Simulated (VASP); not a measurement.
# 1T-MgI₂ bilayer: electron bands, by element

1T-MgI₂ bilayer, a = 4.157 Å in the plane. Calculated in VASP with the r²SCAN functional (a plane-wave cutoff of 350 eV and 9 × 9 × 1 k-points). The size of the dots shows how much of each state lies on each element, as shares of the weight projected on atoms.

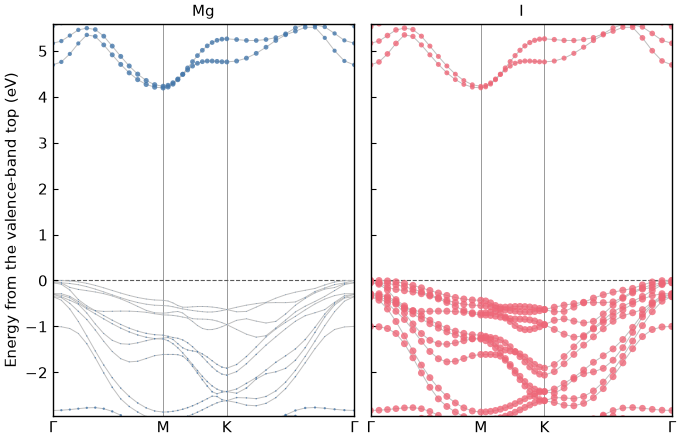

At the valence-band top, at Γ, 98 % of the weight lies on I and 2 % on Mg. At the conduction-band bottom, at M, 53 % of the weight lies on Mg and 47 % on I. Along this path the valence-band top lies at Γ and the conduction-band bottom at M. The gap between them is 4.19 eV and indirect; the smallest vertical gap is 4.63 eV, at M. Spin–orbit coupling is left out.

Measured cost: 3.2 min on 4 MPI ranks of AMD EPYC 7R43 (Zen 3), shared host (VASP, SCF and bands, r2SCAN+rVV10, MgI2, 6 atoms, k-mesh 9×9×1, cutoff 350 eV).
